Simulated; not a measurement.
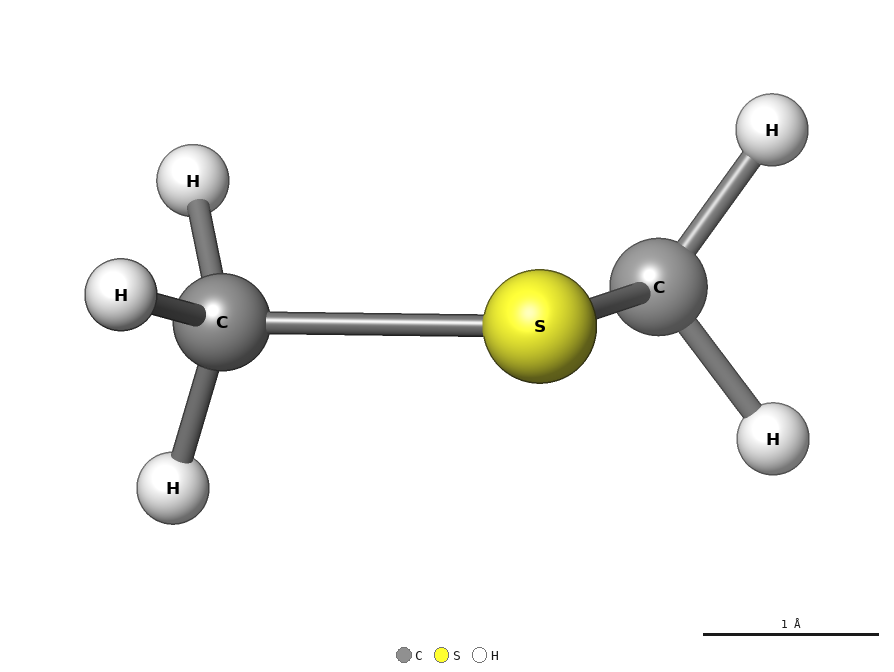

Starting geometry of the run.

The calculation was set up as follows.

```yaml
crystal:
  periodic: [false, false, false]
  atoms:
    - {symbol: C, position_ang: [-1.029810, 0.931800, -0.552180]}
    - {symbol: S, position_ang: [0.501360, 0.158820, -0.938950]}
    - {symbol: C, position_ang: [0.760040, -0.802330, 0.642290]}
    - {symbol: H, position_ang: [-1.766110, 0.627530, -1.322430]}
    - {symbol: H, position_ang: [-0.884470, 2.025640, -0.652430]}
    - {symbol: H, position_ang: [0.513400, -0.150050, 1.476240]}
    - {symbol: H, position_ang: [1.801020, -1.118470, 0.693790]}
    - {symbol: H, position_ang: [0.104570, -1.672940, 0.653660]}
basis:
  gaussian: {orbitals: def2-TZVPD}
total_charge: -1
hamiltonian: {xc: pbe0, dispersion: d4}
relax: {f_tol: 0.005, max_steps: 200}
```

Command:

```sh
dft run in.yaml --threads 2 --pin off --events-out ev --progress --plain --max-ram 4352MiB
```

Result (its end):

```
mean field -12984.51826944 eV, -477.1722451795 hartree, gradient 8.3e-6 eV, S^2 0.000000; 1 other end points of the search recorded, 0 dependent functions left out
the calculation of the forces begins
reference -12984.51831205 eV, -477.1722467450 hartree; 17, 17 occupied and 148, 148 virtual orbitals, 918 factors
Total energy: -12984.64752898 eV, -477.1769953798 hartree
Atom 0 at    -1.021796     0.929592    -0.691647 Å, force     0.002107     0.001727    -0.000476 eV/Å
Atom 1 at     0.554376     0.237356    -0.850081 Å, force    -0.000036     0.001864    -0.001436 eV/Å
Atom 2 at     0.773283    -0.783603     0.655689 Å, force    -0.000524    -0.000838     0.003401 eV/Å
Atom 3 at    -1.744565     0.573364    -1.427148 Å, force    -0.000149     0.000349     0.001152 eV/Å
Atom 4 at    -1.025417     2.012110    -0.555309 Å, force     0.000004    -0.003533    -0.000298 eV/Å
Atom 5 at     0.701548    -0.156569     1.549905 Å, force    -0.000433    -0.000831    -0.001616 eV/Å
Atom 6 at     1.764483    -1.257535     0.615209 Å, force    -0.002056     0.001244    -0.001254 eV/Å
Atom 7 at    -0.001913    -1.554715     0.703374 Å, force     0.001087     0.000018     0.000526 eV/Å
Dipole moment:     0.417495    -0.310856     0.168780 e Å
```

Timing: the PBE0-D4/def2-TZVPD relaxation behind this (8 atoms in its input) took 34 s (wall time) on 2 threads of Arm Neoverse V1. The host was shared, so the time is rough. The program was a development build.
